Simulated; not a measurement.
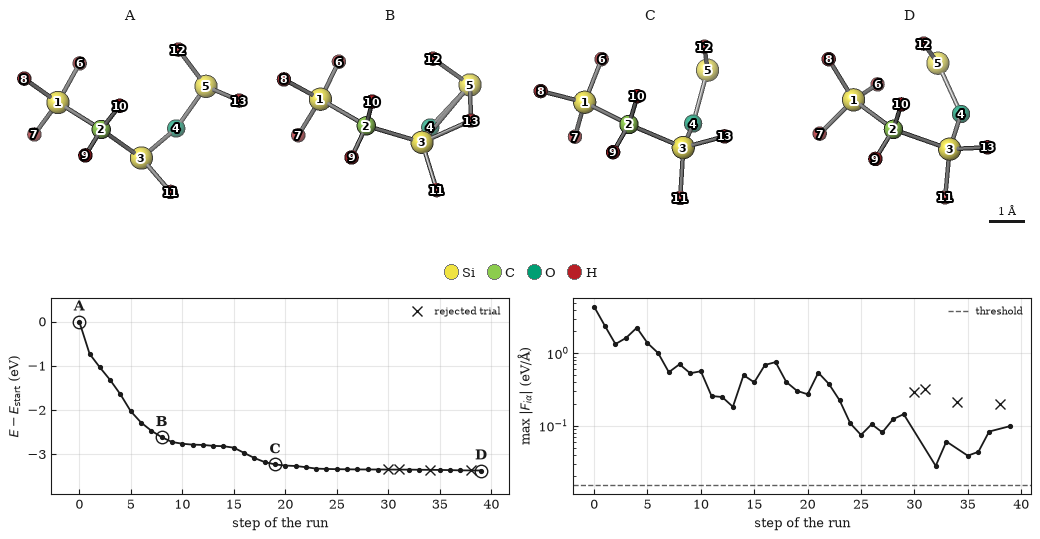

Frames of a relaxation of CH₈OSi₃, marked on the history of the run. The picture is a ball-and-stick view, seen from a free direction.

The run was meant to prepare an end point of a later path (inversion) calculation, from a guessed geometry; whether the relaxed structure still is that end point isn't judged here.

All numbers below come from an electronic-structure code, RKS PBE0/def2-SVP. Set-up: no spin polarisation; force threshold 0.015 eV/Å; at most 40 steps.

**What happens along the run?**

The relaxation stopped without meeting its thresholds, so the last structure isn't shown to be converged. It used up its limit of 40 steps. The atom that moves furthest after the best rigid fit is H13 (1.86 Å). By element the largest moves are H 1.86 Å, Si 1.78 Å, O 0.47 Å, C 0.39 Å. Near-neighbour distances that change, for instance: Si5–H13 1.483 → 3.975 Å, Si5–H6 3.746 → 1.855 Å, Si3–H13 3.368 → 1.493 Å, Si1–Si5 4.342 → 2.987 Å. New bonds form: Si3–H13 (3.37 → 1.49 Å). Bonds break: Si5–H13 (1.48 → 3.98 Å). Among the angles between lasting bonds that change: O4–Si5–H12 113.6° → 98.9°, C2–Si3–O4 120.3° → 107.2°, H6–Si1–H7 109.6° → 99.2°. Among other motions, groups turn about O4–Si5 by about 85°, Si1–C2 by about 40°. After 35 accepted moves (39 points after the start) the energy has fallen by 3.368 eV. The largest force component goes from 4.4 to 0.099 eV/Å. The line search rejected the trial steps at points 30, 31, 34, 38 of the run, counted from 0. From step 0 to 8: H13 moves most (1.02 Å), energy −2.614 eV. From step 8 to 19: Si5 moves most (1.09 Å), energy −0.615 eV. From step 19 to 39: H8 moves most (1.29 Å), energy −0.138 eV.

```tsv
step	E − E(0), eV	largest force component, eV/Å	note
0	0.0000	4.3919	
1	-0.7302	2.4019	
2	-1.0364	1.3383	
3	-1.3224	1.6310	
4	-1.6478	2.2511	
5	-2.0288	1.3825	
6	-2.2842	1.0057	
7	-2.4683	0.5474	
8	-2.6141	0.7049	
9	-2.7233	0.5295	
10	-2.7621	0.5645	
12	-2.7894	0.2487	
13	-2.8104	0.1824	
15	-2.8515	0.3965	
16	-2.9697	0.6890	
18	-3.1774	0.4017	
19	-3.2293	0.3033	
21	-3.2660	0.5395	
22	-3.2926	0.3762	
24	-3.3324	0.1076	
25	-3.3379	0.0745	
27	-3.3434	0.0809	
28	-3.3445	0.1228	
30	-3.3443	0.2936	rejected
31	-3.3307	0.3194	rejected
33	-3.3509	0.0605	
34	-3.3507	0.2113	rejected
36	-3.3587	0.0436	
37	-3.3641	0.0830	
39	-3.3676	0.0989
```

Timing: the PBE0/def2-SVP relaxation behind this (13 atoms in its input) lasted 2.1 min of wall time on 2 threads of Intel Xeon Platinum 8375C (Ice Lake), with a peak memory of 0.32 GiB. Launch command: `dft run input.yaml --threads 2 --pin off --max-ram 3072MiB --backend cpu --events-out ev --progress --plain --runs-dir out`. The host was shared, and the program was a development build.
